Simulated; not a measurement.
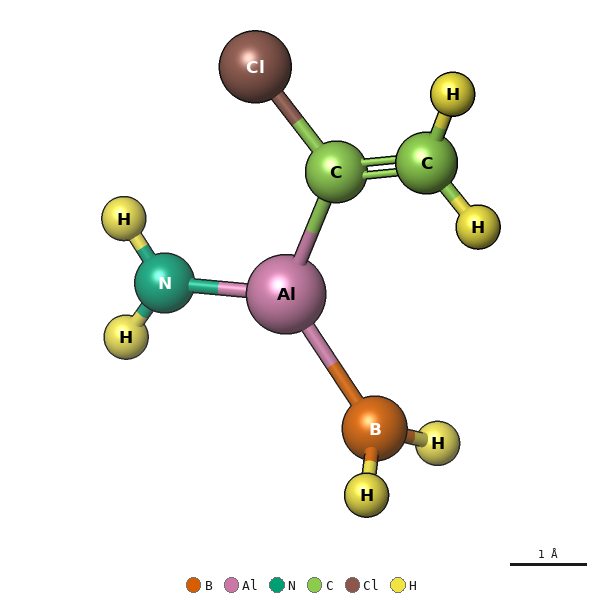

Rendered structure (ball-and-stick style). Multiple sticks mark multiple bonds (one Kekulé form).

What does the picture show?

It has 12 atoms: 2 carbon, 6 hydrogen, 1 aluminium, 1 boron, 1 chlorine and 1 nitrogen (C₂H₆AlBClN). Its SMILES string is `[BH2][Al]([NH2])[C](=C)Cl`. Among its groups: alkene, C–Cl bond, B–H bond. Coordination: 1 B trigonal planar; 1 Al trigonal planar; 1 N trigonal planar; 2 C trigonal planar.

The parts below concern this one geometry. Atoms keep their numbers from picture to picture. The computed structure is the end point of a PBE0-D4/def2-TZVP optimisation. No frequency run is at hand to confirm it as a minimum.

## Shape

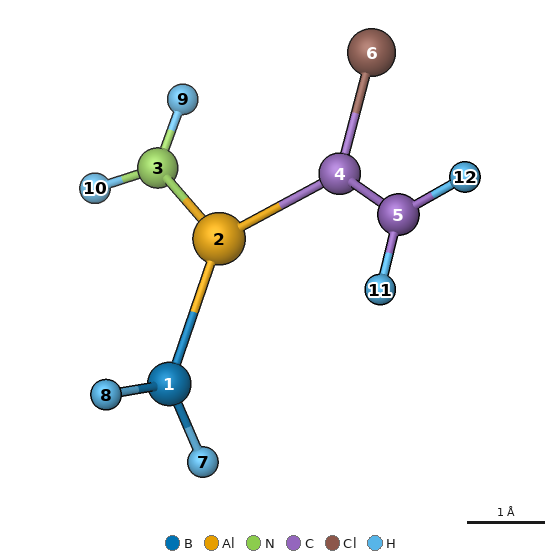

Numbered structure. No frequency run is at hand to confirm it as a minimum.

Give the bond lengths.

| bond | length (Å) |
| --- | --- |
| B1–Al2 | 2.127 |
| B1–H7 | 1.200 |
| B1–H8 | 1.199 |
| Al2–N3 | 1.765 |
| Al2–C4 | 1.962 |
| N3–H9 | 1.008 |
| N3–H10 | 1.006 |
| C4–C5 | 1.330 |
| C4–Cl6 | 1.754 |
| C5–H11 | 1.086 |
| C5–H12 | 1.086 |

## Charges

The questions are on Mulliken charges. No frequency run is at hand to confirm it as a minimum. Level of theory: RKS ωB97M-V/def2-TZVPP.

Question: Which atom carries the highest charge (most positive or least negative)?

Answer: Al2 (0.36 e).

Question: And the lowest?

Answer: N3 (−0.36 e).

List the Mulliken charges.

| atom | value (e) |
| --- | --- |
| B1 | −0.18 |
| Al2 | 0.36 |
| N3 | −0.36 |
| C4 | −0.11 |
| C5 | −0.19 |
| Cl6 | −0.11 |
| H7 | 0.09 |
| H8 | 0.09 |
| H9 | 0.11 |
| H10 | 0.10 |
| H11 | 0.09 |
| H12 | 0.11 |

## Dipole moment

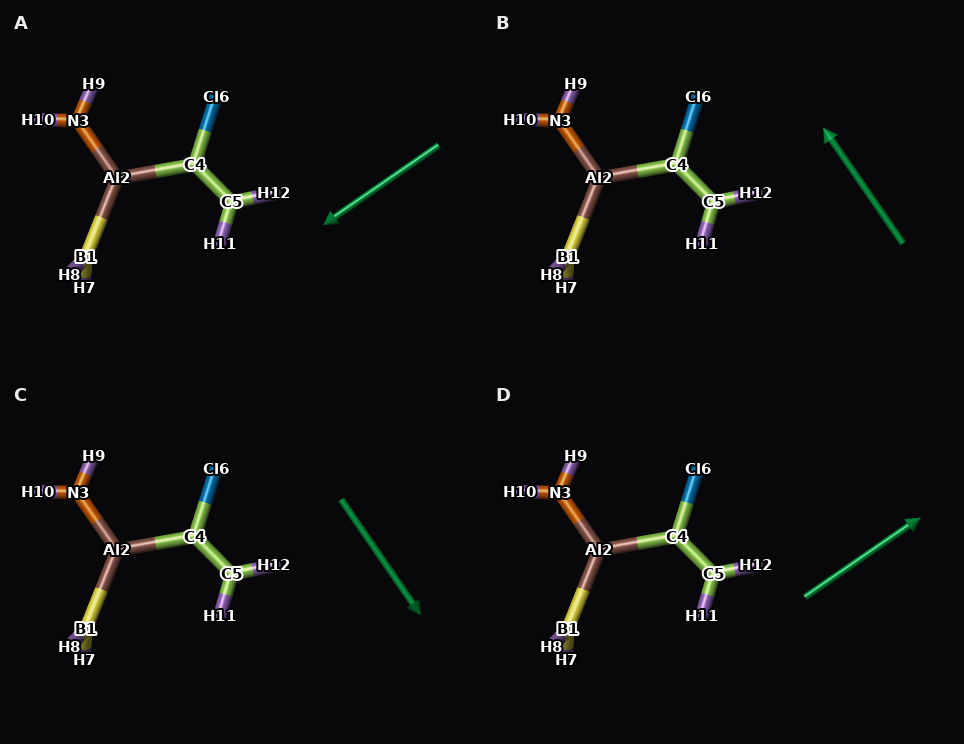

The same molecule four times, each with an arrow. No frequency run is at hand to confirm it as a minimum. Level of theory: RKS B3LYP-D4/def2-TZVPP.

Question: Which arrow points along the dipole moment, from the negative to the positive end?

Answer: A. The dipole moment is 1.42 D; it points from the side of Cl6, H12 to the side of H7, H8 (the outermost atoms at the two ends).

## Levels of theory compared

No frequency run is at hand to confirm it as a minimum. Program: an electronic-structure code.

At this fixed geometry, give HOMO–LUMO gap (eV) at these levels: B3LYP-D4/def2-TZVPP; PBE-D4/def2-TZVPP; PBE0-D4/def2-TZVPP; r2SCAN-D4/def2-TZVPP; ωB97M-V/def2-TZVPP; ωB97X-V/def2-TZVPP.

```
               level  HOMO–LUMO gap (eV)
 B3LYP-D4/def2-TZVPP                4.42
   PBE-D4/def2-TZVPP                2.59
  PBE0-D4/def2-TZVPP                4.84
r2SCAN-D4/def2-TZVPP                3.20
  ωB97M-V/def2-TZVPP                9.01
  ωB97X-V/def2-TZVPP                9.39
```

Mulliken values depend strongly on the basis set and can even reverse the polarity of a bond.

Wall times with 12 atoms in the input: PBE-D4/def2-TZVPP single point, 3.2 s; PBE0-D4/def2-TZVPP single point, 4.3 s; r2SCAN-D4/def2-TZVPP single point, 6.5 s; B3LYP-D4/def2-TZVPP single point, 7 s; wB97X-V/def2-TZVPP single point, 11 s; wB97M-V/def2-TZVPP single point, 15 s; PBE0-D4/def2-TZVP relaxation, 4.1 min. They ran on 4 threads of Arm Neoverse V2. Launch command: `dft run in.yaml --threads 4 --pin off --events-out ev --progress --plain --max-ram 10444MiB`. Each time covers all that its run computed. The hosts were shared, and the program was a development build.
